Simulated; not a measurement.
# Surface bands of Pt(100), 13 layers

Wanted: the surface levels of Pt(100), 13 layers, and its levels against the vacuum.

Method: plane-wave DFT, PBE, built-in PAW, in the first sound run; inputs show where later runs differ.

## (1) Starting point

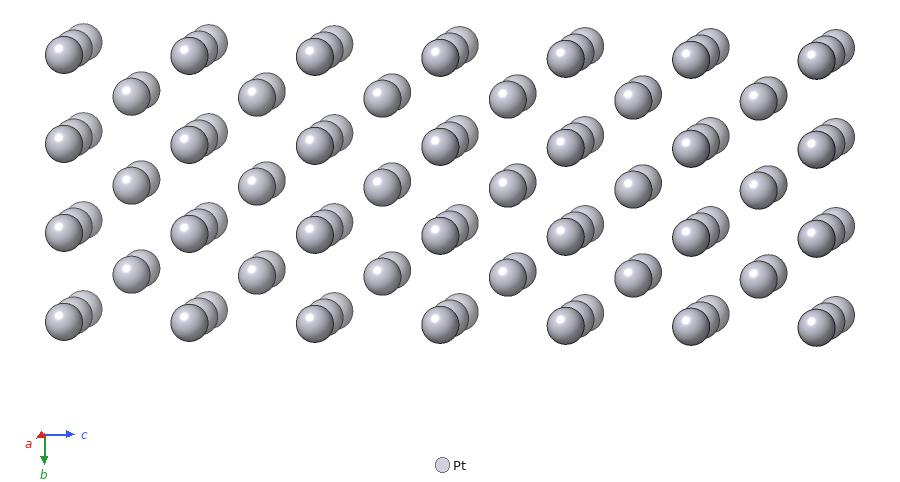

The cell as given, from the side, with the c axis across the page (platinum light grey). 2×3×1 cells are drawn. Some periodic images of atoms are drawn too.

The cell holds 13 atoms: 13 Pt. Its edges and angles: a = 2.772 Å, b = 2.772 Å, c = 41.520 Å, α = 90.0°, β = 90.0°, γ = 90.0°. Vacuum lies along c.

## (2) Relaxing the slab

The structure is relaxed first, because levels and dipoles at a surface follow the positions of the outer atoms.

The input, input.yaml:

```yaml
crystal:
  lattice:
    - [2.7718585823, 0.0, 0.0]
    - [0.0, 2.7718585823, 0.0]
    - [0.0, 0.0, 41.52]
  atoms:
    - { symbol: Pt, position: [0.0, 0.0, 0.2167630058] }
    - { symbol: Pt, position: [0.5, 0.5, 0.2639691715] }
    - { symbol: Pt, position: [0.0, 0.0, 0.3111753372] }
    - { symbol: Pt, position: [0.5, 0.5, 0.3583815029] }
    - { symbol: Pt, position: [0.0, 0.0, 0.4055876686] }
    - { symbol: Pt, position: [0.5, 0.5, 0.4527938343] }
    - { symbol: Pt, position: [0.0, 0.0, 0.5] }
    - { symbol: Pt, position: [0.5, 0.5, 0.5472061657] }
    - { symbol: Pt, position: [0.0, 0.0, 0.5944123314] }
    - { symbol: Pt, position: [0.5, 0.5, 0.6416184971] }
    - { symbol: Pt, position: [0.0, 0.0, 0.6888246628] }
    - { symbol: Pt, position: [0.5, 0.5, 0.7360308285] }
    - { symbol: Pt, position: [0.0, 0.0, 0.7832369942] }
kpoints:
  mp_grid: { grid: [14, 14, 1] }
hamiltonian:
  xc: pbe
scf:
  occupations: { method: fermi_dirac, width: 0.1 }
  convergence: { dr2_threshold: 1.0e-08 }
efield:
  axis: 3
  dipole_correction: true
  ramp_position: 0.97
  ramp_width: 0.06
relax:
  f_tol: 0.01
  max_steps: 60
  constraints: [{ sites: [3, 4, 5, 6, 7, 8, 9] }]
output:
  write_potential: true
  write_density: true
  volumetric_format: npy
```

On the command line:

```
$ dft run input.yaml --threads 4 --pin off --max-ram 12288MiB --backend cpu --events-out ev --progress --plain --runs-dir out
```

Numbers of over 12 decimals in the logs are rounded to 6 here.

What it wrote:

```text
Engine: dft, x86_64-unknown-linux-gnu
Pseudopotentials: kind: paw
Pseudopotential: Pt, paw, valence charge 18, recommended cutoff 420 eV (normal), Pt.paw
Functional definition: PBE
  parameter kappa = 0.804
  parameter beta = 0.066725
  exchange = pbe_x(kappa = kappa, mu = beta*pi^2/3)
  correlation = pbe_c(beta = beta)
Crystal: 13 atoms, lattice volume = 319.006 Å³
Basis set: ecut = 420 eV, 6335 PW (Γ), exchange–correlation on 40×40×576 points (8 copies of the dense FFT grid, shifted against one another)
Bands: 141, of which v1, the nominal top of the filled ones, is band 117 counted from 1 (116 counted from 0)
Symmetry: 8 space group operations
k-points: 36 of 196
Non-local potential: Pt, projectors of the file, l = 0: 3, l = 1: 2, l = 2: 2, l = 3: 1
PAW form: soft (Blöchl's): semilocal exchange-correlation on the pseudo side does not see the compensation charge
PAW one-centre angular grid: Pt, 590 points (default); XC on 64 Gauss nodes
Initial density: superposition of atomic densities (neutral atoms: chi_scale 0, normalization atom), corrected by the library's trained network
Initial wavefunctions: pseudopotential atomic-orbital guess
Functional: x = pbe(κ = 0.804, μ = 0.219515), c = pbe(β = 0.066725)
SCF iter   1: F=—  HF=-162797.936482 eV  |F-HF|=—  |Δ(HF+E_count)|=         —  Δρ=2.01e-2  dr2=6.45e1  ethr=1.77e-3  p=0.000 e·Å  D=6.21e-13 V/Å  ΔV_dip=-0.00 eV  dr2_dipole=1.80e-6  V_vac-E_F(+/−)=4.94/4.94 eV  ⟨swp⟩=7.3  Hψ=20874  notcnv=0  defer=135
efield: sawtooth ramp at fractional position 0.9700 (set: `efield.ramp_position`, or a place that a band, a saddle search or an elastic batch's reference lends), width 0.0600; the density the first Hamiltonian is built on has a dipole p = 0.000 e·Å; the dipole correction subtracts the counter field D = 6.21e-13 V/Å, which shifts the + side's vacuum level by -0.00 eV against the − side's; the planar-averaged density in the ramp window peaks in size at 6.3e-6 e/Å³
preconditioner: auto → LDOS  [metal: Δε(μ)=0.003 eV  Ē_g=8.090 eV  σ=0.100 eV  W_gap=0.01  n_scr=102 (ndim 8)  ℏωp=23.7 eV  f_vac=0.361  D(μ)=21.41/eV (n_scr^D=262)  β→1.0]
SCF iter   2: F=—  HF=-162797.654735 eV  |F-HF|=—  |Δ(HF+E_count)|=   2.82e-1  Δρ=3.74e-3  dr2=3.03e-1  ethr=1.77e-3  p=0.000 e·Å  D=2.10e-5 V/Å  ΔV_dip=-0.00 eV  dr2_dipole=1.15e-5  V_vac-E_F(+/−)=5.73/5.73 eV  ⟨swp⟩=1.7  Hψ=5981  notcnv=0  defer=235
SCF iter   3: F=—  HF=-162797.657980 eV  |F-HF|=—  |Δ(HF+E_count)|=   3.24e-3  Δρ=1.86e-3  dr2=6.16e-2  ethr=1.30e-4  p=-0.000 e·Å  D=-7.80e-7 V/Å  ΔV_dip=0.00 eV  dr2_dipole=1.93e-7  V_vac-E_F(+/−)=5.58/5.58 eV  ⟨swp⟩=2.0  Hψ=6828  notcnv=0  defer=261
SCF iter   4: F=—  HF=-162797.652401 eV  |F-HF|=—  |Δ(HF+E_count)|=   5.58e-3  Δρ=7.46e-4  dr2=1.05e-2  ethr=2.63e-5  p=0.000 e·Å  D=3.57e-6 V/Å  ΔV_dip=-0.00 eV  dr2_dipole=2.13e-7  V_vac-E_F(+/−)=5.67/5.67 eV  ⟨swp⟩=2.1  Hψ=6926  notcnv=0  defer=261
SCF iter   5: F=—  HF=-162797.652164 eV  |F-HF|=—  |Δ(HF+E_count)|=   2.37e-4  Δρ=3.27e-4  dr2=1.33e-3  ethr=4.49e-6  p=0.000 e·Å  D=5.83e-7 V/Å  ΔV_dip=-0.00 eV  dr2_dipole=9.46e-11  V_vac-E_F(+/−)=5.67/5.67 eV  ⟨swp⟩=2.0  Hψ=6849  notcnv=0  defer=261
SCF iter   6: F=—  HF=-162797.652085 eV  |F-HF|=—  |Δ(HF+E_count)|=   7.89e-5  Δρ=1.28e-4  dr2=2.16e-4  ethr=5.68e-7  p=-0.000 e·Å  D=-3.67e-7 V/Å  ΔV_dip=0.00 eV  dr2_dipole=1.11e-8  V_vac-E_F(+/−)=5.68/5.68 eV  ⟨swp⟩=2.1  Hψ=6899  notcnv=0  defer=261
SCF iter   7: F=—  HF=-162797.652094 eV  |F-HF|=—  |Δ(HF+E_count)|=   8.76e-6  Δρ=5.76e-5  dr2=3.95e-5  ethr=9.25e-8  p=-0.000 e·Å  D=-4.31e-8 V/Å  ΔV_dip=0.00 eV  dr2_dipole=1.02e-10  V_vac-E_F(+/−)=5.68/5.68 eV  ⟨swp⟩=2.0  Hψ=6768  notcnv=0  defer=261
SCF iter   8: F=—  HF=-162797.652111 eV  |F-HF|=—  |Δ(HF+E_count)|=   1.72e-5  Δρ=2.79e-5  dr2=1.10e-5  ethr=1.69e-8  p=0.000 e·Å  D=4.35e-9 V/Å  ΔV_dip=-0.00 eV  dr2_dipole=3.46e-11  V_vac-E_F(+/−)=5.68/5.68 eV  ⟨swp⟩=1.6  Hψ=5333  notcnv=0  defer=261
SCF iter   9: F=—  HF=-162797.652032 eV  |F-HF|=—  |Δ(HF+E_count)|=   7.95e-5  Δρ=9.51e-6  dr2=6.44e-7  ethr=4.71e-9  p=-0.000 e·Å  D=-4.55e-8 V/Å  ΔV_dip=0.00 eV  dr2_dipole=2.29e-13  V_vac-E_F(+/−)=5.68/5.68 eV  ⟨swp⟩=2.0  Hψ=6119  notcnv=0  defer=250
SCF iter  10: F=—  HF=-162797.652032 eV  |F-HF|=—  |Δ(HF+E_count)|=   3.33e-8  Δρ=4.62e-6  dr2=1.96e-7  ethr=2.75e-10  p=0.000 e·Å  D=2.56e-9 V/Å  ΔV_dip=-0.00 eV  dr2_dipole=3.64e-13  V_vac-E_F(+/−)=5.68/5.68 eV  ⟨swp⟩=2.3  Hψ=7435  notcnv=0  defer=250
SCF iter  11: F=—  HF=-162797.652032 eV  |F-HF|=—  |Δ(HF+E_count)|=   1.80e-7  Δρ=2.47e-6  dr2=5.62e-8  ethr=8.37e-11  p=-0.000 e·Å  D=-5.17e-9 V/Å  ΔV_dip=0.00 eV  dr2_dipole=8.88e-13  V_vac-E_F(+/−)=5.68/5.68 eV  ⟨swp⟩=2.1  Hψ=7126  notcnv=0  defer=250
SCF iter  12: F=—  HF=-162797.652032 eV  |F-HF|=—  |Δ(HF+E_count)|=   1.33e-8  Δρ=1.10e-6  dr2=1.11e-8  ethr=2.40e-11  p=-0.000 e·Å  D=-2.60e-9 V/Å  ΔV_dip=0.00 eV  dr2_dipole=4.28e-13  V_vac-E_F(+/−)=5.68/5.68 eV  ⟨swp⟩=2.1  Hψ=6838  notcnv=0  defer=250
SCF iter  13: F=-162797.652032 eV  HF=-162797.652032 eV  |F-HF|=3.38e-9  |Δ(HF+E_count)|=   4.13e-9  Δρ=4.42e-7  dr2=1.15e-9  ethr=4.27e-12  p=-0.000 e·Å  D=-5.95e-9 V/Å  ΔV_dip=0.00 eV  dr2_dipole=4.21e-16  V_vac-E_F(+/−)=5.68/5.68 eV  ⟨swp⟩=9.1  Hψ=32137  notcnv=0
SCF 1 converged in 13 iterations: F = -162797.652032 eV  dr2 = 1.15e-9
  greatest PAW one-centre occupation: 1.000 electrons in one spin orbital (limit 2), on the Pt atom at site 2 (counted from 0), in its partial waves of l = 0
relax step   1: F+E_penalty+E_count = -162797.65203200 eV  Δ(F+E_penalty+E_count) = +0.000e0 eV  max|allowed force component| = 3.005e-1 eV/Å  Δτ_max = 0.0000 Å  (13 SCF iters, accepted)
Initial density: handed on by an earlier stage of this run
Initial wavefunctions: those handed on with the density
iter 1 solved again at ethr=4.09e-4 eV; its pass at ethr=3.10e-3 eV (dr2=9.56e-1 eV) is discarded
SCF iter   1: F=—  HF=-162797.780213 eV  |F-HF|=—  |Δ(HF+E_count)|=         —  Δρ=1.42e-2  dr2=9.59e-1  ethr=4.09e-4  p=-0.000 e·Å  D=-5.95e-9 V/Å  ΔV_dip=0.00 eV  dr2_dipole=1.42e-10  V_vac-E_F(+/−)=5.70/5.70 eV  ⟨swp⟩=1.5  Hψ=20357  notcnv=0  defer=254
efield: sawtooth ramp at fractional position 0.9700 (set: `efield.ramp_position`, or a place that a band, a saddle search or an elastic batch's reference lends), width 0.0600; the density the first Hamiltonian is built on has a dipole p = -0.000 e·Å; the dipole correction subtracts the counter field D = -5.95e-9 V/Å, which shifts the + side's vacuum level by +0.00 eV against the − side's; the planar-averaged density in the ramp window peaks in size at 1.3e-6 e/Å³
[...]
efield: sawtooth ramp at fractional position 0.9700 (set: `efield.ramp_position`, or a place that a band, a saddle search or an elastic batch's reference lends), width 0.0600; the density the first Hamiltonian is built on has a dipole p = -0.000 e·Å; the dipole correction subtracts the counter field D = -4.02e-10 V/Å, which shifts the + side's vacuum level by +0.00 eV against the − side's; the planar-averaged density in the ramp window peaks in size at 1.5e-6 e/Å³
preconditioner: auto → LDOS  [metal: Δε(μ)=0.001 eV  Ē_g=8.098 eV  σ=0.100 eV  W_gap=0.00  n_scr=102 (ndim 8)  ℏωp=23.7 eV  f_vac=0.354  D(μ)=23.08/eV (n_scr^D=286)  β→1.0]
SCF iter   2: F=—  HF=-162797.717724 eV  |F-HF|=—  |Δ(HF+E_count)|=   5.43e-3  Δρ=2.10e-3  dr2=4.03e-2  ethr=2.15e-4  p=0.000 e·Å  D=1.18e-7 V/Å  ΔV_dip=-0.00 eV  dr2_dipole=4.31e-14  V_vac-E_F(+/−)=5.74/5.74 eV  ⟨swp⟩=2.0  Hψ=6889  notcnv=0  defer=335
SCF iter   3: F=—  HF=-162797.713819 eV  |F-HF|=—  |Δ(HF+E_count)|=   3.90e-3  Δρ=1.49e-3  dr2=1.72e-2  ethr=1.72e-5  p=-0.000 e·Å  D=-1.90e-7 V/Å  ΔV_dip=0.00 eV  dr2_dipole=6.55e-11  V_vac-E_F(+/−)=5.64/5.64 eV  ⟨swp⟩=3.0  Hψ=9050  notcnv=0  defer=335
SCF iter   4: F=—  HF=-162797.710856 eV  |F-HF|=—  |Δ(HF+E_count)|=   2.96e-3  Δρ=1.76e-4  dr2=2.80e-4  ethr=7.35e-6  p=-0.000 e·Å  D=-3.75e-8 V/Å  ΔV_dip=0.00 eV  dr2_dipole=7.30e-15  V_vac-E_F(+/−)=5.69/5.69 eV  ⟨swp⟩=2.0  Hψ=7369  notcnv=0  defer=335
SCF iter   5: F=—  HF=-162797.710822 eV  |F-HF|=—  |Δ(HF+E_count)|=   3.32e-5  Δρ=9.75e-5  dr2=8.13e-5  ethr=1.20e-7  p=-0.000 e·Å  D=-2.10e-8 V/Å  ΔV_dip=0.00 eV  dr2_dipole=6.68e-12  V_vac-E_F(+/−)=5.69/5.69 eV  ⟨swp⟩=2.9  Hψ=7612  notcnv=0  defer=335
SCF iter   6: F=—  HF=-162797.710823 eV  |F-HF|=—  |Δ(HF+E_count)|=   1.02e-6  Δρ=5.12e-5  dr2=2.93e-5  ethr=3.48e-8  p=-0.000 e·Å  D=-4.00e-9 V/Å  ΔV_dip=0.00 eV  dr2_dipole=3.59e-13  V_vac-E_F(+/−)=5.69/5.69 eV  ⟨swp⟩=1.6  Hψ=5017  notcnv=0  defer=335
SCF iter   7: F=—  HF=-162797.710817 eV  |F-HF|=—  |Δ(HF+E_count)|=   6.53e-6  Δρ=2.28e-5  dr2=5.03e-6  ethr=1.25e-8  p=0.000 e·Å  D=7.49e-9 V/Å  ΔV_dip=-0.00 eV  dr2_dipole=4.52e-13  V_vac-E_F(+/−)=5.69/5.69 eV  ⟨swp⟩=1.2  Hψ=4754  notcnv=0  defer=335
SCF iter   8: F=—  HF=-162797.710751 eV  |F-HF|=—  |Δ(HF+E_count)|=   6.62e-5  Δρ=5.71e-6  dr2=5.15e-7  ethr=2.15e-9  p=0.000 e·Å  D=4.90e-9 V/Å  ΔV_dip=-0.00 eV  dr2_dipole=1.12e-11  V_vac-E_F(+/−)=5.69/5.69 eV  ⟨swp⟩=1.9  Hψ=6172  notcnv=0  defer=333
SCF iter   9: F=—  HF=-162797.710751 eV  |F-HF|=—  |Δ(HF+E_count)|=   1.12e-7  Δρ=2.43e-6  dr2=1.12e-7  ethr=2.20e-10  p=-0.000 e·Å  D=-5.16e-9 V/Å  ΔV_dip=0.00 eV  dr2_dipole=1.50e-12  V_vac-E_F(+/−)=5.69/5.69 eV  ⟨swp⟩=2.0  Hψ=6668  notcnv=0  defer=333
SCF iter  10: F=—  HF=-162797.710751 eV  |F-HF|=—  |Δ(HF+E_count)|=   4.63e-8  Δρ=1.43e-6  dr2=2.54e-8  ethr=4.77e-11  p=-0.000 e·Å  D=-1.98e-10 V/Å  ΔV_dip=0.00 eV  dr2_dipole=4.28e-13  V_vac-E_F(+/−)=5.69/5.69 eV  ⟨swp⟩=2.1  Hψ=6628  notcnv=0  defer=333
SCF iter  11: F=-162797.710751 eV  HF=-162797.710751 eV  |F-HF|=1.16e-9  |Δ(HF+E_count)|=   9.66e-9  Δρ=5.45e-7  dr2=3.69e-9  ethr=4.27e-12  p=-0.000 e·Å  D=-6.50e-9 V/Å  ΔV_dip=0.00 eV  dr2_dipole=1.18e-13  V_vac-E_F(+/−)=5.69/5.69 eV  ⟨swp⟩=9.5  Hψ=32908  notcnv=0
SCF 3 converged in 11 iterations: F = -162797.710751 eV  dr2 = 3.69e-9
  greatest PAW one-centre occupation: 1.000 electrons in one spin orbital (limit 2), on the Pt atom at site 6 (counted from 0), in its partial waves of l = 0
relax step   3: F+E_penalty+E_count = -162797.71075089 eV  Δ(F+E_penalty+E_count) = -1.065e-2 eV  max|allowed force component| = 8.486e-3 eV/Å  Δτ_max = 0.0622 Å  (11 SCF iters, accepted)
NSCF: frozen V_eff on 36 k-points
the band table was solved once a step of the walk had ended and its energy, with any forces and stress, was formed, with the checks that follow a solve (23676 applications of the Hamiltonian). They found nothing against the state; the energy, forces and stress were not computed again (output.eigenvalues in the input reference)
WARN: The output density's exchange-correlation potential varies sharply where the density is thin. Do not read a vacuum level from v_tot or v_xc, or from such a field of the output density. On a cell that repeats whose density bears no net charge and no dipole along the vacuum's axis use v_es (v_loc + v_h of the components); under efield.dipole_correction with no amplitude use v_es + v_field, which holds any externa [...]
SCF converged after 11 iterations
Free energy (F): -162797.710751 eV
Harris-Foulkes:  -162797.710751 eV  (|F-HF|=1.16e-9)
Internal energy: -162796.978044 eV  (E = F + TS)
E sigma→0 (E₀):  -162797.344398 eV
Entropy (-TS):   -0.732706 eV (-56.362 meV/atom)
Fermi energy:    12.155631 eV
Dipole field:    D = 0.000000 V/Å  (p = 0.000001 e·Å, saw-weighted, corrected)
Work function:   Φ+ = 5.6886 eV   Φ− = 5.6886 eV
Levels:          The Fermi level and band energies are counted from a zero that moves with the ramp; work functions are not
--- Per-component energies (eV) ---
  E_band       = -4260.627752
  E_kinetic    = 8288.939978
  E_local      = -669078.871693  (includes V_loc(G=0)·N_el)
  E_nonlocal   = 2599.330597
  E_hartree    = 330807.832943
  E_xc         = -3401.897040
  E_vxc        = -3935.115488  (∫ρ·V_xc dr)
  E_paw        = -122902.288280  (= ΣΔE_a)
  E_vpaw       = -3750.550809  (= ΣTr[D̂ρ^β])
  E_aug_tail   = 0.002675  (compensation charges beyond the density's cutoff)
  E_efield     = 0.000000  (sawtooth field / dipole correction)
  E_vefield    = 0.000000  (∫n·V_field dr)
  E_ewald      = 290889.972776
  E_smearing   = -0.732706  (= −TS)
  E_closure    = -0.000000  (closes the sum)
  Σ components = -162797.710751   (vs F -162797.710751, Δ=0.00e0)
--- Forces (eV/Å), atoms counted from 1 ---
  atom   1  Pt    -0.00000000     0.00000000    -0.00200939
  atom   2  Pt     0.00000000     0.00000000    -0.00848590
  atom   3  Pt    -0.00000000     0.00000000    -0.00410118
  atom   4  Pt    -0.00000000     0.00000000    -0.47871008
  atom   5  Pt    -0.00000000     0.00000000    -0.02887084
  atom   6  Pt     0.00000000     0.00000000    -0.00469438
  atom   7  Pt     0.00000000     0.00000000    -0.00000005
  atom   8  Pt    -0.00000000     0.00000000     0.00469438
  atom   9  Pt     0.00000000     0.00000000     0.02887085
  atom  10  Pt    -0.00000000     0.00000000     0.47870992
  atom  11  Pt    -0.00000000     0.00000000     0.00410123
  atom  12  Pt     0.00000000     0.00000000     0.00848593
  atom  13  Pt     0.00000000     0.00000000     0.00200947
  max |Σ_I F_I| component: 5.17e-8 eV/Å
--- Band table (eV; the first three rows and the last of 36) ---
  k-point 0: bands = [... 113 lower, 11.6531, 11.7689, 11.7689, 11.7952, 11.8302, 11.9965, 12.1096, 12.1497, ... 20 higher]
  k-point 1: bands = [... 113 lower, 11.4221, 11.6102, 11.6738, 11.7506, 11.8398, 11.8702, 11.9099, 12.0916, ... 20 higher]
  k-point 2: bands = [... 113 lower, 11.2079, 11.4778, 11.5117, 11.5159, 11.7508, 11.8807, 11.9839, 12.1208, ... 20 higher]
  k-point 35: bands = [... 113 lower, 12.7538, 12.7538, 13.2800, 13.2800, 14.3605, 14.3605, 15.2537, 15.2537, ... 20 higher]
--- Relaxed structure (3 steps of the walk, 3 accepted, 0 SCFs on fresh bases) ---
  F+E_penalty+E_count = -162797.71075089 eV   max|allowed force component| = 8.486e-3 eV/Å
  atoms:
    - { symbol: Pt, position: [0, 0.0, 0.213550] }
    - { symbol: Pt, position: [0.5, 0.5, 0.261033] }
    - { symbol: Pt, position: [0, 0.0, 0.309530] }
    - { symbol: Pt, position: [0.5, 0.5, 0.358382] }
    - { symbol: Pt, position: [0.0, 0.0, 0.4055876686] }
    - { symbol: Pt, position: [0.5, 0.5, 0.4527938343] }
    - { symbol: Pt, position: [0.0, 0.0, 0.5] }
    - { symbol: Pt, position: [0.5, 0.5, 0.547206] }
    - { symbol: Pt, position: [0.0, 0.0, 0.5944123314] }
    - { symbol: Pt, position: [0.5, 0.5, 0.6416184971] }
    - { symbol: Pt, position: [0, 0.0, 0.690470] }
    - { symbol: Pt, position: [0.5, 0.5, 0.738967] }
    - { symbol: Pt, position: [0, 0.0, 0.786450] }
```

Run time: 1.9 min. Hardware: 4 threads of Intel Xeon Platinum 8375C at 2.90GHz (Ice Lake), shared host; peak memory 1.9 GiB.

Relaxation path:

```csv
step,energy less that of the first step (eV),largest force component (eV/Å)
1,0.0000,0.3005
2,-0.0481,0.1599
3,-0.0587,0.0085
```

The run keeps the 8 symmetry operations that it works with, so distortions that break them were not tested.

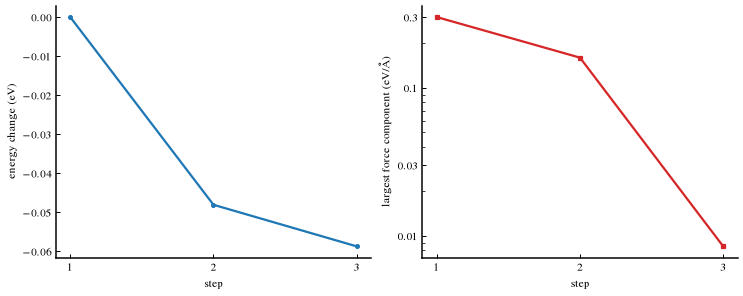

Energy and largest force along the relaxation.

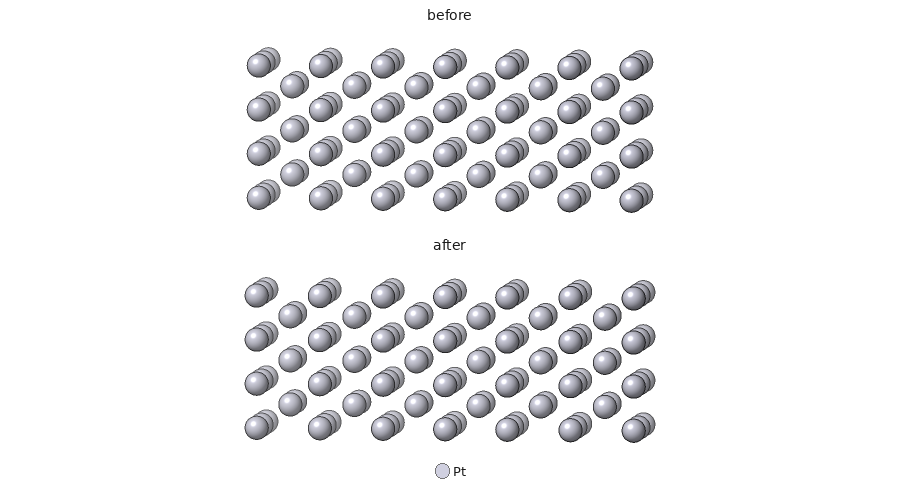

The structure before and after the relaxation, drawn at the same scale.

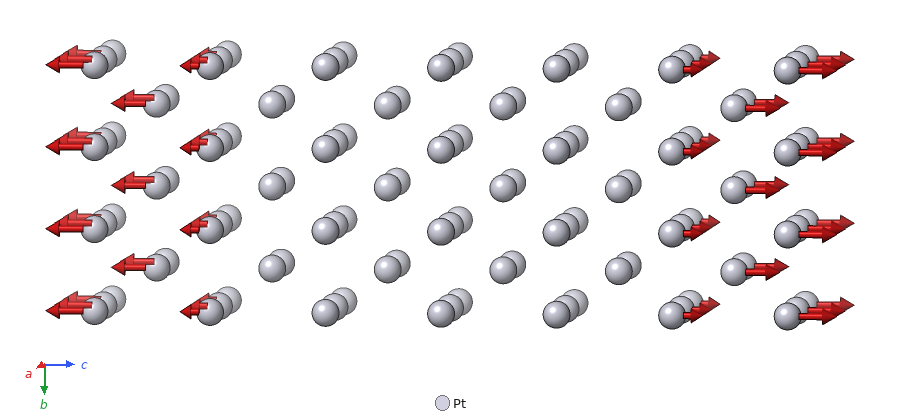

Displacements in the relaxation, exaggerated; the longest in the cell stands for 0.13 Å. 2×3×1 cells are drawn. Some periodic images of atoms are drawn too.

The atoms that moved most (Å):

```csv
atom,dx,dy,dz,length
Pt1,0.000,0.000,-0.133,0.133
Pt13,0.000,0.000,0.133,0.133
Pt2,0.000,0.000,-0.122,0.122
Pt12,0.000,0.000,0.122,0.122
Pt3,0.000,0.000,-0.068,0.068
Pt11,0.000,0.000,0.068,0.068
```

Numbers from this step:

```
energy at zero smearing   : -162797.3444 eV
work function, upper face : 5.689 eV
```

The relaxation took 3 steps and lowered the energy by 0.059 eV; the largest force on the free atoms ends at 0.0085 eV/Å.

The work function of the upper face is 5.69 eV.

[end of part 1 of 3]

[Logs are printed without paths, hosts, clocks, repeated set-up lines and the standing remarks that a program may print on its own settings, such as how far it seeks lower states.]

[Hosts, paths, dates, database ids (printed as entryN), source tags and the programs' standing remarks are cut or masked in the printed files.]

[Maps of the electrostatic potential energy from the program leave out the sawtooth potential of an applied field or a dipole correction, so their vacuum need not be flat; planar profiles and work functions include it.]
